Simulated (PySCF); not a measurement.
# C4H8S: NMR shielding calculation

System: C4H8S.
Method: GIAO B97-D/pcSseg-1 NMR shielding, non-relativistic, IEF-PCM chloroform (PySCF 2.14.0).

The geometry comes from this level: B3LYP-D3(BJ)/def2-SVP. Figures and captions count atoms from 1; the log counts them from 0 in places.

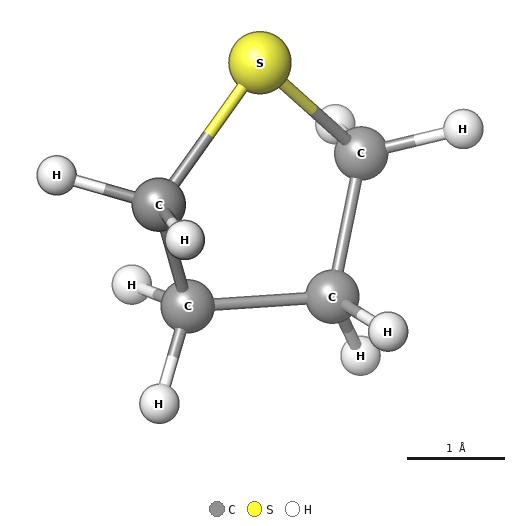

The structure (ball-and-stick view, seen at a tilt).

**The input**
```
{"job": {"kind": "nmr", "xc": "B97-D", "basis": "pcSseg-1", "solvent": "chloroform", "pop": false}, "charge": 0, "multiplicity": 1}
C      0.394810    -0.962401     0.109649
C     -0.885621    -0.335123    -0.447448
C     -1.052831     1.012613     0.257952
S      0.647699     1.716633     0.440628
C      1.478211     0.115613     0.030589
H      0.236470    -1.253490     1.161598
H      0.691349    -1.868215    -0.444048
H     -0.776779    -0.175058    -1.533241
H     -1.767228    -0.978686    -0.293825
H     -1.675257     1.716862    -0.312513
H     -1.499956     0.887482     1.256454
H      2.300967    -0.055788     0.739481
H      1.903778     0.180044    -0.983005
```

The first line tells a small driver script what to run in PySCF; the rest is the geometry in Å.

Hardware: 1 CPU thread, shared host.

Launch command:
```bash
OMP_NUM_THREADS=1 python <driver script> task.json out
```

**The program's output**
```
coarse grid: 10928 points
cycle   1  E = -555.2109835769  dE =  2.328e-01  |g| = 3.906e-01  |ddm| = 3.219e+00
cycle   2  E = -555.1646031213  dE =  4.638e-02  |g| = 5.823e-01  |ddm| = 9.686e-01
cycle   3  E = -555.2548006683  dE = -9.020e-02  |g| = 8.136e-02  |ddm| = 5.816e-01
cycle   4  E = -555.2563968345  dE = -1.596e-03  |g| = 2.173e-02  |ddm| = 1.279e-01
cycle   5  E = -555.2564982951  dE = -1.015e-04  |g| = 7.227e-03  |ddm| = 2.847e-02
cycle   6  E = -555.2565107473  dE = -1.245e-05  |g| = 1.681e-03  |ddm| = 6.642e-03
cycle   7  E = -555.2565113776  dE = -6.304e-07  |g| = 4.693e-04  |ddm| = 1.876e-03
final grid: 99560 points
cycle   8  E = -555.2856248399  dE = -6.497e-05  |g| = 1.235e-02  |ddm| = 2.896e-02
cycle   9  E = -555.2855592753  dE =  6.556e-05  |g| = 1.937e-02  |ddm| = 2.751e-02
cycle  10  E = -555.2856538495  dE = -9.457e-05  |g| = 1.958e-03  |ddm| = 2.000e-02
cycle  11  E = -555.2856548027  dE = -9.531e-07  |g| = 4.051e-04  |ddm| = 2.045e-03
cycle  12  E = -555.2856548456  dE = -4.292e-08  |g| = 6.223e-05  |ddm| = 4.731e-04
cycle  13  E = -555.2856548465  dE = -8.783e-10  |g| = 2.283e-05  |ddm| = 7.442e-05
```

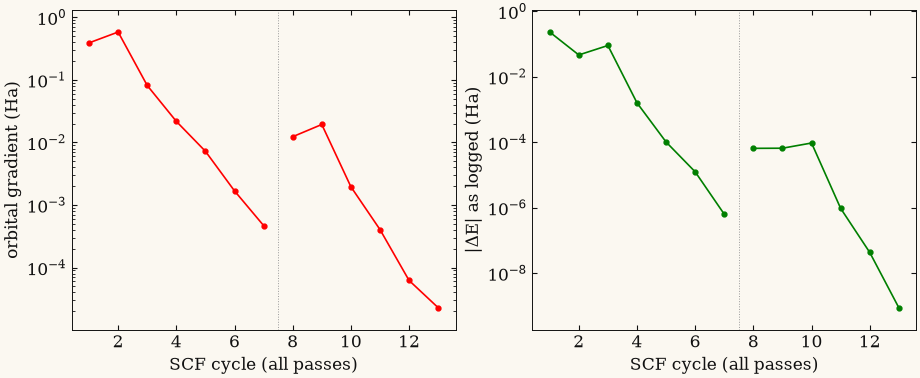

Convergence of the self-consistent field: orbital gradient and size of the energy change against the SCF cycle. The dotted line marks the change from a coarse to the final integration grid. The first 7 cycles use a coarse grid, the final grid takes over at cycle 8, and the field converges after 13 cycles in all.

```
converged SCF energy = -555.2856548465

GIAO shielding tensors (ppm)
atom      isotropic    diamagn.    paramagn.     s11        s22        s33       span
  0 C      143.253     247.243    -103.990    116.981    153.681    159.097     42.116
  1 C      143.245     247.245    -104.000    116.991    153.670    159.074     42.083
  2 C      138.241     248.746    -110.505    101.448    151.177    162.099     60.650
  3 S      485.176    1056.641    -571.465    247.114    470.473    737.942    490.828
  4 C      138.246     248.744    -110.498    101.427    151.181    162.130     60.703
  5 H       29.879      30.454      -0.575     25.369     27.656     36.613     11.245
  6 H       29.229      29.401      -0.172     24.593     26.756     36.337     11.744
  7 H       29.879      30.450      -0.571     25.372     27.654     36.612     11.240
  8 H       29.230      29.401      -0.171     24.593     26.756     36.339     11.746
  9 H       28.462      28.965      -0.503     23.475     26.295     35.617     12.142
 10 H       28.542      29.775      -1.233     22.884     26.634     36.109     13.225
 11 H       28.461      28.968      -0.507     23.473     26.296     35.615     12.142
 12 H       28.541      29.770      -1.230     22.882     26.633     36.107     13.224
```

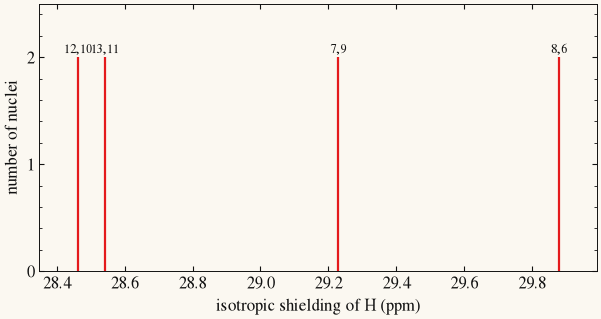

Isotropic shieldings of the hydrogen nuclei in this fixed geometry, labelled by atom number; shielding grows to the right, so chemical shift grows to the left. The least shielded is H12 (28.5 ppm), the most shielded H6 (29.9 ppm).

**Results in brief**

| quantity | value |
| --- | --- |
| outcome | converged |
| total energy | −555.285655 hartree |
| HOMO | −5.02 eV |
| LUMO | 0.10 eV |
| dipole moment | 2.65 D |
| isotropic shielding, C | 138.2 to 143.3 ppm |
| isotropic shielding, S | 485.2 ppm |
| isotropic shielding, H | 28.5 to 29.9 ppm |
| wall time | 15 s |
| peak memory | 0.71 GiB |

Hardware: one thread of Intel Xeon Platinum 8488C. The machine was shared with other jobs.
